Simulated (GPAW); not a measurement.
**CsH (honeycomb monolayer): G0W0 on several meshes in GPAW**

Aim: the GW shift of CsH (honeycomb monolayer) against the k mesh.

Calculated with GPAW 26.7.0; LDA and many-body steps on it, plane waves.

## 1. Starting point

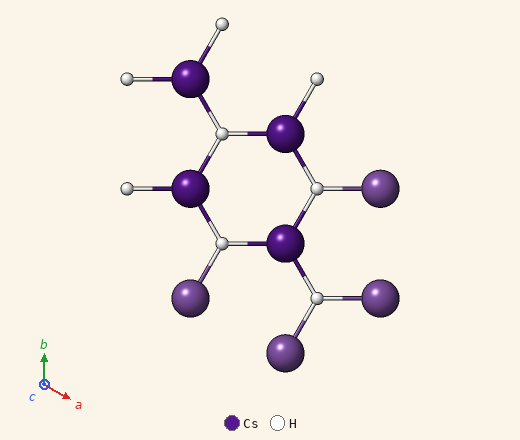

The starting structure, seen from above (caesium purple, hydrogen white). 2×2×1 cells are drawn. Some periodic images of atoms are drawn too.

The cell holds 2 atoms: 1 Cs and 1 H. Its edges and angles: a = 4.908 Å, b = 4.908 Å, c = 11.400 Å, α = 90.0°, β = 90.0°, γ = 120.0°. Vacuum lies along c.

Structure file:

```cif
data_structure
_symmetry_space_group_name_H-M 'P 1'
_symmetry_Int_Tables_number 1
_cell_length_a 4.9077
_cell_length_b 4.9077
_cell_length_c 11.4000
_cell_angle_alpha 90.000
_cell_angle_beta 90.000
_cell_angle_gamma 120.000
_cell_volume 237.79
loop_
_atom_site_label
_atom_site_type_symbol
_atom_site_fract_x
_atom_site_fract_y
_atom_site_fract_z
_atom_site_occupancy
Cs1 Cs 0.33333 0.66667 0.49946 1
H2 H 0.66667 0.33333 0.50054 1
```

The structure was relaxed with LDA. The runs that relaxed it are not among those shown. Spin-orbit coupling is left out unless a step names it.

## 2. Empty states on the mesh, 6×6×1 mesh, 396 bands

This step: GPAW 26.7.0; DFT, LDA, plane waves, PAW.

The sums over transitions need many empty states on a uniform mesh; this step solves for them.

run.py

```python
import json
import numpy as np
from gpaw.mpi import world
from gpaw import GPAW

calc = GPAW('gs.gpw').fixed_density(kpts={'size': (6, 6, 1), 'gamma': True},
    nbands=462,
    convergence={'bands': 396},
    txt='nscf.txt')
calc.write('full.gpw', mode='all')
res = {}
kpts = calc.get_ibz_k_points()
res['kpts'] = kpts
res['eigenvalues'] = [calc.get_eigenvalues(kpt=k) for k in range(len(kpts))]
res['n_electrons'] = calc.get_number_of_electrons()

if world.rank == 0:
    with open('result.json', 'w') as f:
        json.dump(res, f, default=lambda x: x.tolist())
```

Command:

```
> mpirun -n 4 gpaw python run.py
```

Numbers of over 12 decimals in the logs are rounded to 6 here.

What it wrote:

```text
Diagonalizing LCAO Hamiltonian
Converting LCAO to pw mode
convergence criteria:
- Maximum integral of absolute [eigenst]ate change: 4e-08 eV^2 / valence electron
maximum number of iterations: 100

SCF iterations
|iter     |     time |      energy | eigst |  dens |
|iter:   1|  |             | +5.24 |       |
|iter:   2|  |             | +4.06 |       |
|iter:   3|  |             | +2.94 |       |
[...]
|iter:  17|  |             | -6.94 |       |
|iter:  18|  |             | -7.18 |       |
|iter:  19|  |             | -7.45c|       |
SCF steps: 19
  __  _  _
 | _ |_)|_||  |
 |__||  | ||/\| - 26.7.0

Input parameters:
  mode=PW(ecut=600.0),
  convergence={'bands': 396},
  gpts=array([28, 28, 70]),
  kpts=MonkhorstPack(size=(6, 6, 1), gamma=True),
  maxiter=100,
  nbands=462,
  occupations=Occupations(name='fermi-dirac', width=0.001, fixmagmom=False),
  parallel={},
  xc=XC(name='LDA')
# Writing to full.gpw (mode='all')
  [... matrices ...]

timing:  # [seconds]
  Total: 0.150  # ━━━━━━━━━━━━━━━━━━━━━━━━━━━━━━━━━━━━━━━━━━━━━━━━━━━━━━━━━━━
```

Elapsed: 7.6 min, on 4 MPI ranks of Arm Neoverse V1, shared host; peak memory 2 GiB; 30 min of CPU time.

This step gave:

- gap: 2.450 eV
- k of the valence top: 0.3333, 0.3333, 0
- k of the conduction bottom: 0, 0, 0
- least direct gap: 3.238 eV
- k points computed: 7
- lowest point of the top converged band, above the valence top: 79.8786 eV

On this mesh the gap is 2.450 eV.

## 3. 6×6×1

Now the one-shot GW correction: screening in the RPA, then the self-energy of the levels asked for.

This step: G0W0 on LDA, plane waves, PAW.

run.py

```python
import json
import numpy as np
from gpaw.mpi import world
from gpaw.response.g0w0 import G0W0

gw = G0W0('full.gpw',
    filename='gw',
    kpts=[0, 2, 4],
    bands=(3, 7),
    ecut=48,
    nbands=179,
    truncation='2D',
    integrate_gamma='sphere',
    q0_correction=True,
    frequencies={'type': 'nonlinear', 'domega0': 0.15, 'omega2': 15.0},
    eta=0.1,
    nblocksmax=True)
gw.calculate()
res = {mode: {k: v for k, v in r.items() if k != 'sigma_eskwn'}
       for mode, r in gw.all_results.items()}

if world.rank == 0:
    with open('result.json', 'w') as f:
        json.dump(res, f, default=lambda x: x.tolist())
```

Command:

```
> mpirun -n 4 gpaw python run.py
```

What it wrote:

```text
Using integrator: PointIntegrator
NonLinearFrequencyDescriptor(from 0.000 to 69.859 eV, 160 points)
Nonperiodic BCs:  [False False  True]
Using integrator: PointIntegrator
NonLinearFrequencyDescriptor(from 0.000 to 69.859 eV, 160 points)
Nonperiodic BCs:  [False False  True]
Applying analytical 2D correction to W:
    Evaluating Gamma point contribution to W on a 15x15x1 grid
  ___  _ _ _
 |   || | | |
 | | || | | |
 |__ ||_____|
 |___|

BZ k-points: Symmetries present (total): 6

  [... matrices ...]
36 k-points: 6 x 6 x 1 Monkhorst-Pack grid + [1/12,1/12,0.000000]
7 k-points in the irreducible part of the Brillouin zone
       k-points in crystal coordinates                weights
   0:     0.00000000    0.00000000    0.00000000          1/36
   1:     0.16666667    0.00000000    0.00000000          6/36
   2:     0.33333333   -0.16666667    0.00000000          6/36
   3:     0.33333333    0.00000000    0.00000000          6/36
   4:     0.33333333    0.33333333    0.00000000          2/36
   5:     0.50000000    0.33333333    0.00000000         12/36
   6:     0.50000000    0.50000000    0.00000000          3/36

Distributing spins, k-points and bands (1 x 3 x 4) over 1 process
Number of blocks: 4

Quasi particle states:
k-points (IBZ indices): [0, 2, 4]
Band range: (3, 7)
  [... matrices ...]
Computational parameters:
Plane wave cut-off: 48 eV
Number of bands: 179
Coulomb cutoff: 2D
Broadening: 0.1 eV

fxc modes: GW
Kernel: RPA
Using full-frequency real axis integration
Summing all q:

Calculating screened Coulomb potential
2D Coulomb truncation
NonLinearFrequencyDescriptor(from 0.000 to 69.859 eV, 160 points)
Removing empty qpoint cache files...

Calculating chi0 body with:
    Ground state adapter containing:
    Number of spins: 1
    Number of kpoints: 36
    Number of irreducible kpoints: 7
    Number of completely occupied states: 5
    Number of partially occupied states: 5
    Occupied states memory: 4.18701171875 M / cpu

    Linear response parametrization:
    q_c: [1.3877787807814457e-17, 1.3877787807814457e-17, 0.0]
    Number of frequency points: 160
    Planewave cutoff: 48.0
    Number of bands: 179
    Number of planewaves: 175
    Broadening (eta): 0.1
    comm.size: 4
    kncomm.size: 1
    blockcomm.size: 4

    Memory estimate of potentially large arrays:
        chi0_wGG: 18.692017 M / cpu
Integrating chi0 body.

Symmetries of q_c:
    Direct symmetries (Uq -> q): 6
    Indirect symmetries (TUq -> q): 6
In total 12 allowed symmetries.

  [... matrices ...]
7 groups of equivalent kpoints. 80.555556% reduction.

Integral kind: spectral function
Integrating chi0 head and wings.

Symmetries of q_c:
    Direct symmetries (Uq -> q): 6
    Indirect symmetries (TUq -> q): 6
In total 12 allowed symmetries.

  [... matrices ...]
7 groups of equivalent kpoints. 80.555556% reduction.

Integral kind: spectral function wings

Calculating chi0 body with:
    Ground state adapter containing:
    Number of spins: 1
    Number of kpoints: 36
    Number of irreducible kpoints: 7
    Number of completely occupied states: 5
    Number of partially occupied states: 5
[... the further q-points ...]

Results:
f:      Occupation numbers
eps:     KS-eigenvalues [eV]
vxc:     KS vxc [eV]
exx:     Exact exchange [eV]
sigma:   Self-energies [eV]
dsigma:  Self-energy derivatives
Z:       Renormalization factors
qp:      QP-energies [eV]

k-point 0 (0): (0.000, 0.000, 0.000)                GW
band       f     eps     vxc     exx   sigma  dsigma       Z      qp
                                                                   GW
   3   1.000  -9.803 -17.138 -21.431   1.707  -0.249   0.800 -11.872
   4   1.000  -2.811  -8.945 -12.443   1.327  -0.395   0.717  -4.367
   5   0.000   0.710  -3.104  -1.261  -0.931  -0.110   0.901   1.532
   6   0.000   1.217  -3.238  -1.161  -1.084  -0.109   0.901   2.113

k-point 1 (2): (0.333, -0.167, 0.000)                GW
band       f     eps     vxc     exx   sigma  dsigma       Z      qp
                                                                   GW
   3   1.000  -9.868 -16.987 -21.303   1.718  -0.227   0.815 -11.985
   4   1.000  -2.190  -9.869 -13.250   1.249  -0.373   0.728  -3.743
[...]
k-point 2 (4): (0.333, 0.333, 0.000)                GW
band       f     eps     vxc     exx   sigma  dsigma       Z      qp
                                                                   GW
[...]
4   1.000  -1.740 -10.529 -13.842   1.216  -0.332   0.751  -3.313
   5   0.000   2.054  -6.054  -2.556  -1.888  -0.189   0.841   3.408
   6   0.000   2.065  -5.779  -2.286  -1.709  -0.170   0.855   3.590
```

Run time: 1.8 min. Hardware: 4 MPI ranks; peak memory 2 GiB.

This step gave:

```yaml
g0w0_gap_on_the_points_computed: 4.845 eV
least_direct_g0w0_gap_on_the_computed_points: 5.864 eV
z_at_the_valence_top: 0.7506
z_at_the_conduction_bottom: 0.9012
starting_gap_on_the_mesh: 2.450 eV
k_of_the_valence_top: 0.3333, 0.3333, 0
k_of_the_conduction_bottom: 0, 0, 0
```

The gap on the mesh goes from 2.45 eV to 4.85 eV, a correction of +2.40 eV.

## 4. Empty states on the mesh, 3×3×1 mesh, 189 bands

This step: DFT, LDA, plane waves, PAW.

run.py

```python
import json
import numpy as np
from gpaw.mpi import world
from gpaw import GPAW

calc = GPAW('gs.gpw').fixed_density(kpts={'size': (3, 3, 1), 'gamma': True},
    nbands=220,
    convergence={'bands': 189},
    txt='nscf.txt')
calc.write('full.gpw', mode='all')
res = {}
kpts = calc.get_ibz_k_points()
res['kpts'] = kpts
res['eigenvalues'] = [calc.get_eigenvalues(kpt=k) for k in range(len(kpts))]
res['n_electrons'] = calc.get_number_of_electrons()

if world.rank == 0:
    with open('result.json', 'w') as f:
        json.dump(res, f, default=lambda x: x.tolist())
```

Command:

```
> mpirun -n 4 gpaw python run.py
```

What it wrote:

```text
Diagonalizing LCAO Hamiltonian
Converting LCAO to pw mode
convergence criteria:
- Maximum integral of absolute [eigenst]ate change: 4e-08 eV^2 / valence electron
maximum number of iterations: 100

SCF iterations
|iter     |     time |      energy | eigst |  dens |
|iter:   1|  |             | +4.84 |       |
|iter:   2|  |             | +3.56 |       |
|iter:   3|  |             | +2.43 |       |
[...]
|iter:  14|  |             | -6.85 |       |
|iter:  15|  |             | -7.20 |       |
|iter:  16|  |             | -7.58c|       |
SCF steps: 16
  __  _  _
 | _ |_)|_||  |
 |__||  | ||/\| - 26.7.0

Input parameters:
  mode=PW(ecut=600.0),
  convergence={'bands': 189},
  gpts=array([28, 28, 70]),
  kpts=MonkhorstPack(size=(3, 3, 1), gamma=True),
  maxiter=100,
  nbands=220,
  occupations=Occupations(name='fermi-dirac', width=0.001, fixmagmom=False),
  parallel={},
  xc=XC(name='LDA')
# Writing to full.gpw (mode='all')
  [... matrices ...]

timing:  # [seconds]
  Total: 0.088  # ━━━━━━━━━━━━━━━━━━━━━━━━━━━━━━━━━━━━━━━━━━━━━━━━━━━━━━━━━━━
```

Run time: 51 s. Hardware: 4 MPI ranks; peak memory 0.91 GiB; 3.4 min of CPU time.

Numbers from this step:

| Property | Result |
| --- | --- |
| gap | 2.450 eV |
| k of the valence top | 0.3333, 0.3333, 0 |
| k of the conduction bottom | 0, 0, 0 |
| least direct gap | 3.264 eV |
| k points computed | 3 |
| lowest point of the top converged band, above the valence top | 48.68 eV |

On this mesh the gap is 2.450 eV.

## 5. 3×3×1

This step: G0W0 on LDA, plane waves, PAW.

run.py

```python
import json
import numpy as np
from gpaw.mpi import world
from gpaw.response.g0w0 import G0W0

gw = G0W0('full.gpw',
    filename='gw',
    kpts=[0, 1, 2],
    bands=(3, 7),
    ecut=48,
    nbands=179,
    truncation='2D',
    integrate_gamma='sphere',
    q0_correction=True,
    frequencies={'type': 'nonlinear', 'domega0': 0.15, 'omega2': 15.0},
    eta=0.1,
    nblocksmax=True)
gw.calculate()
res = {mode: {k: v for k, v in r.items() if k != 'sigma_eskwn'}
       for mode, r in gw.all_results.items()}

if world.rank == 0:
    with open('result.json', 'w') as f:
        json.dump(res, f, default=lambda x: x.tolist())
```

Command:

```
> mpirun -n 4 gpaw python run.py
```

What it wrote:

```text
Using integrator: PointIntegrator
NonLinearFrequencyDescriptor(from 0.000 to 69.859 eV, 160 points)
Nonperiodic BCs:  [False False  True]
Using integrator: PointIntegrator
NonLinearFrequencyDescriptor(from 0.000 to 69.859 eV, 160 points)
Nonperiodic BCs:  [False False  True]
Applying analytical 2D correction to W:
    Evaluating Gamma point contribution to W on a 29x29x1 grid
  ___  _ _ _
 |   || | | |
 | | || | | |
 |__ ||_____|
 |___|

BZ k-points: Symmetries present (total): 6

  [... matrices ...]
9 k-points: 3 x 3 x 1 Monkhorst-Pack grid
3 k-points in the irreducible part of the Brillouin zone
       k-points in crystal coordinates                weights
   0:     0.00000000    0.00000000    0.00000000          1/9
   1:     0.33333333    0.00000000    0.00000000          6/9
   2:     0.33333333    0.33333333    0.00000000          2/9

Distributing spins, k-points and bands (1 x 3 x 4) over 1 process
Number of blocks: 4

Quasi particle states:
k-points (IBZ indices): [0, 1, 2]
Band range: (3, 7)
  [... matrices ...]
Computational parameters:
Plane wave cut-off: 48 eV
Number of bands: 179
Coulomb cutoff: 2D
Broadening: 0.1 eV

fxc modes: GW
Kernel: RPA
Using full-frequency real axis integration
Summing all q:

Calculating screened Coulomb potential
2D Coulomb truncation
NonLinearFrequencyDescriptor(from 0.000 to 69.859 eV, 160 points)
Removing empty qpoint cache files...

Calculating chi0 body with:
    Ground state adapter containing:
    Number of spins: 1
    Number of kpoints: 9
    Number of irreducible kpoints: 3
    Number of completely occupied states: 5
    Number of partially occupied states: 5
    Occupied states memory: 4.18701171875 M / cpu

    Linear response parametrization:
    q_c: [0.0, 0.0, 0.0]
    Number of frequency points: 160
[...]
Memory estimate of potentially large arrays:
        chi0_wGG: 18.692017 M / cpu
Integrating chi0 body.

Symmetries of q_c:
    Direct symmetries (Uq -> q): 6
    Indirect symmetries (TUq -> q): 6
In total 12 allowed symmetries.

  [... matrices ...]
3 groups of equivalent kpoints. 66.666667% reduction.

Integral kind: spectral function
Integrating chi0 head and wings.

Symmetries of q_c:
    Direct symmetries (Uq -> q): 6
    Indirect symmetries (TUq -> q): 6
In total 12 allowed symmetries.

  [... matrices ...]
3 groups of equivalent kpoints. 66.666667% reduction.

Integral kind: spectral function wings

Calculating chi0 body with:
    Ground state adapter containing:
    Number of spins: 1
    Number of kpoints: 9
    Number of irreducible kpoints: 3
    Number of completely occupied states: 5
    Number of partially occupied states: 5
    Occupied states memory: 4.18701171875 M / cpu

[... the further q-points ...]

Results:
f:      Occupation numbers
eps:     KS-eigenvalues [eV]
vxc:     KS vxc [eV]
exx:     Exact exchange [eV]
sigma:   Self-energies [eV]
dsigma:  Self-energy derivatives
Z:       Renormalization factors
qp:      QP-energies [eV]

k-point 0 (0): (0.000, 0.000, 0.000)                GW
band       f     eps     vxc     exx   sigma  dsigma       Z      qp
                                                                   GW
   3   1.000  -9.803 -17.138 -21.426   1.612  -0.230   0.813 -11.978
   4   1.000  -2.811  -8.945 -12.430   1.244  -0.353   0.739  -4.467
   5   0.000   0.710  -3.104  -1.262  -1.041  -0.094   0.914   1.443
[...]
k-point 1 (1): (0.333, 0.000, 0.000)                GW
band       f     eps     vxc     exx   sigma  dsigma       Z      qp
                                                                   GW
[...]
k-point 2 (2): (0.333, 0.333, 0.000)                GW
band       f     eps     vxc     exx   sigma  dsigma       Z      qp
                                                                   GW
[...]
5   0.000   2.054  -6.054  -2.552  -1.863  -0.247   0.802   3.369
   6   0.000   2.065  -5.779  -2.286  -1.717  -0.164   0.859   3.591
```

It took 27 s on 4 MPI ranks; peak memory 1.4 GiB.

Numbers from this step:

| Item | Value |
| --- | --- |
| G0W0 gap on the points computed | 4.830 eV |
| least direct G0W0 gap on the computed points | 5.909 eV |
| Z at the valence top | 0.7656 |
| Z at the conduction bottom | 0.9137 |
| starting gap on the mesh | 2.450 eV |
| k of the valence top | 0.3333, 0.3333, 0 |
| k of the conduction bottom | 0, 0, 0 |

Against G0W0 in GPAW (6×6×1 mesh, 179 bands, screening to 48 eV, full frequency, Hilbert transform), the gap moves by −0.015 eV.

## 6. The runs together

Times are wall times on 4 MPI ranks of Arm Neoverse V1, shared host, good to a factor of about two.

| run | mesh | bands | screening cutoff (eV) | DFT gap (eV) | gap on the mesh (eV) | direct (eV) | time |
| --- | --- | --- | --- | --- | --- | --- | --- |
| 6×6×1 | 6×6×1 | 179 | 48 | 2.450 | 4.845 | 5.864 | 1.8 min |
| 3×3×1 | 3×3×1 | 179 | 48 | 2.450 | 4.830 | 5.909 | 27 s |

## 7. Summary of results

```yaml
6x6x1: 4.845 eV
3x3x1: 4.830 eV
known_limits: not at the basis limit; no spin-orbit coupling
```

What this shows: 3×3×1: −0.015 eV against 6×6×1. Bands and cutoff are finite, so the gap is not at the basis limit. The miss can reach some tenths of an eV and take either sign; the mesh is an error of its own. These stock PAW sets were not made for GW. In the G0W0 runs levels were corrected at 3 k points alone, so a gap called «on the mesh» is the least over those, and an edge elsewhere would be missed. The many-body steps are scalar-relativistic: spin-orbit coupling is not in them.

[Paths, hosts, dates, memory and timing lines, banners, echoed tables and standing remarks are left out of the program output.]

[Logs are printed without paths, hosts, clocks, repeated set-up lines and the standing remarks that a program may print on its own settings, such as how far it seeks lower states.]

[Runs of the session that timed out or met a known fault of the program may be left out.]

[Hosts, paths, dates, database ids (printed as entryN), source tags and the programs' standing remarks are cut or masked in the printed files.]
